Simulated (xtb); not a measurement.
**GFN2-xTB run of CH3Br3NTa (Ta(NMe)Br3)**

We compute a geometry optimisation of CH3Br3NTa (Ta(NMe)Br3). 

The results are computed with xtb 6.7.1 later snapshot.

1 further run of the same task is left out (set aside as unsound or not needed).

### Step 1. Starting point

CH3Br3NTa: 9 atoms, total charge 0, spin state singlet. As SMILES, `C[N]=[Ta]([Br])([Br])[Br]`. Geometry: a GFN2-xTB relaxation, a rough one for these elements and not checked as a minimum. The run starts from this shape.

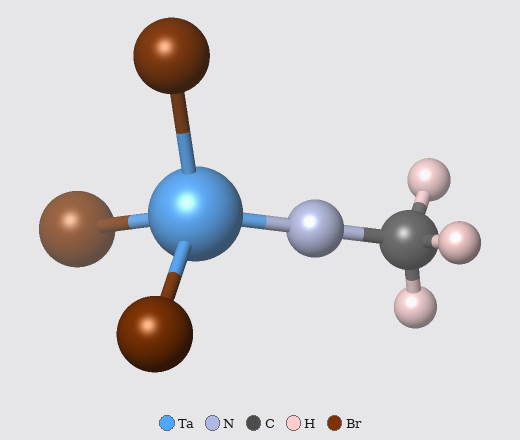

Viewed from a chosen angle; tantalum blue, nitrogen light blue, carbon dark grey, hydrogen pink, bromine brown.

### Step 2. A geometry optimisation at GFN2-xTB

xcontrol

```
$chrg 0
$spin 0
$end
```

coord

```
$coord
      0.012736754080      0.011716301973     -2.709546009272  ta
     -0.005310130410     -0.007861260678      0.651898821212  n
     -0.016213850149     -0.016081569321      3.294964265420  c
      0.709724440626      1.782786523233      4.020713583583  h
     -1.942959709556     -0.287351754511      4.004405247127  h
      1.176146642706     -1.549613216716      4.013475932525  h
      4.316399030303      0.033334768838     -4.400813096290  br
     -2.136713329114      3.735289349719     -4.413474261325  br
     -2.113809848484     -3.702238039799     -4.461624482980  br
$end
```

On the command line:

```console
$ xtb --gfn 2 --input xcontrol -o vtight -P 1 -- coord | tee xtb.out
```

Log:

```text
* xtb version 6.7.1
[...]
          :  # basis functions                  51          :
[...]
          :  # electrons                        38          :
[...]
          :  Hamiltonian                  GFN2-xTB          :
[...]
          :  net charge                          0          :
          :  unpaired electrons                  0          :
[...]
   *** convergence criteria satisfied after 15 iterations ***
[...]
   *** GEOMETRY OPTIMIZATION CONVERGED AFTER 6 ITERATIONS ***
[...]
   *** convergence criteria satisfied after 3 iterations ***
[...]
         ::                     SUMMARY                     ::
         :::::::::::::::::::::::::::::::::::::::::::::::::::::
         :: total energy             -20.983264244818 Eh    ::
         :: gradient norm              0.000099036212 Eh/a0 ::
         :: HOMO-LUMO gap              2.324628620626 eV    ::
         ::.................................................::
         :: SCC energy               -21.093091337272 Eh    ::
         :: -> isotropic ES            0.035294113507 Eh    ::
         :: -> anisotropic ES          0.005839529932 Eh    ::
         :: -> anisotropic XC         -0.009885485666 Eh    ::
         :: -> dispersion             -0.009056981286 Eh    ::
         :: repulsion energy           0.109827092454 Eh    ::
         :: add. restraining           0.000000000000 Eh    ::
         :: total charge               0.000000000000 e     ::
         :::::::::::::::::::::::::::::::::::::::::::::::::::::
[...]
        19        2.0000           -0.4100927             -11.1592 (HOMO)
        20                         -0.3246641              -8.8346 (LUMO)
[...]
     #   Z          covCN         q      C6AA      α(0)
     1  73          3.146     0.811   276.784    35.245
     2   7          1.680    -0.365    30.166     8.114
     3   6          3.721    -0.015    20.951     6.537
     4   1          0.924     0.076     2.026     2.226
     5   1          0.924     0.076     2.026     2.226
     6   1          0.924     0.076     2.026     2.226
     7  35          0.780    -0.220   190.695    22.264
     8  35          0.780    -0.219   190.694    22.264
     9  35          0.780    -0.220   190.697    22.264
[...]
     #   Z sym  total        # sym  WBO       # sym  WBO       # sym  WBO
 ---------------------------------------------------------------------------
     1  73      5.833 --     2      2.208     8      1.127     7      1.127
                             9      1.127
     2   7      3.442 --     1      2.208     3      1.071
     3   6      3.982 --     2      1.071     5      0.941     6      0.941
                             4      0.941
     4   1      0.994 --     3      0.941
     5   1      0.994 --     3      0.941
     6   1      0.994 --     3      0.941
     7  35      1.322 --     1      1.127
     8  35      1.322 --     1      1.127
     9  35      1.322 --     1      1.127
 ---------------------------------------------------------------------------
[...]
molecular dipole:
                 x           y           z       tot (Debye)
 q only:       -0.007      -0.007       1.339
   full:       -0.006      -0.007       1.129       2.869
molecular quadrupole (traceless):
[...]
          | TOTAL ENERGY              -20.983264244818 Eh   |
          | GRADIENT NORM               0.000099036212 Eh/α |
          | HOMO-LUMO GAP               2.324628620626 eV   |
           -------------------------------------------------
[...]
```

Standard error:

```text
normal termination of xtb
```

Run time: 0.086 s. Hardware: 1 thread of Arm Neoverse V1, shared host.

The path in brief:

```tsv
step	energy from the first frame kept (eV)
0	0.0000
1	0.0000
2	0.0000
3	0.0000
4	0.0000
5	0.0000
```

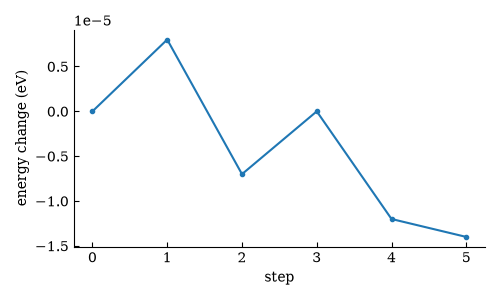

Energy along the run.

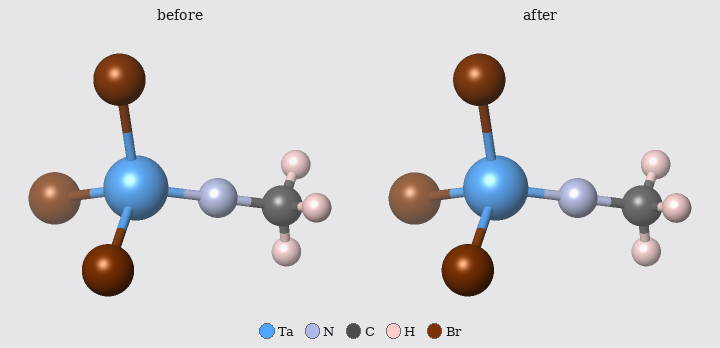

Before and after, at one scale.

After the run. Bond lengths: Ta1–N2 1.779 Å, N2–C3 1.399 Å, Ta1–Br7 2.447 Å, Ta1–Br8 2.447 Å, Ta1–Br9 2.447 Å, C3–H4 1.096 Å, C3–H5 1.096 Å, C3–H6 1.096 Å. Some angles: Ta1–N2–C3 180.0°, N2–Ta1–Br7 111.8°, N2–Ta1–Br8 111.8°, N2–Ta1–Br9 111.8°, Br7–Ta1–Br8 107.0°, Br7–Ta1–Br9 107.1°, Br8–Ta1–Br9 107.1°, N2–C3–H4 110.3°, N2–C3–H5 110.3°, N2–C3–H6 110.3°.

### Step 3. Results

At GFN2-xTB:

| quantity | value |
| --- | --- |
| total energy at the end | -20.98326 Eh |
| dipole moment | 2.87 D |
| HOMO energy | -11.16 eV |
| LUMO energy | -8.83 eV |
| HOMO–LUMO gap | 2.32 eV |
| dispersion energy | -23.78 kJ/mol |
| mean polarisability (D4 model) | 123.4 bohr³ |

In words: At the final geometry: Bond lengths: Ta1–N2 1.779 Å, N2–C3 1.399 Å, Ta1–Br7 2.447 Å, Ta1–Br8 2.447 Å, Ta1–Br9 2.447 Å, C3–H4 1.096 Å, C3–H5 1.096 Å, C3–H6 1.096 Å. Some angles: Ta1–N2–C3 180.0°, N2–Ta1–Br7 111.8°, N2–Ta1–Br8 111.8°, N2–Ta1–Br9 111.8°, Br7–Ta1–Br8 107.0°, Br7–Ta1–Br9 107.1°, Br8–Ta1–Br9 107.1°, N2–C3–H4 110.3°, N2–C3–H5 110.3°, N2–C3–H6 110.3°. The optimisation took 6 steps and changed the energy by -0.000 eV. Mulliken charges run from -0.36 on N2 to +0.81 on Ta1.
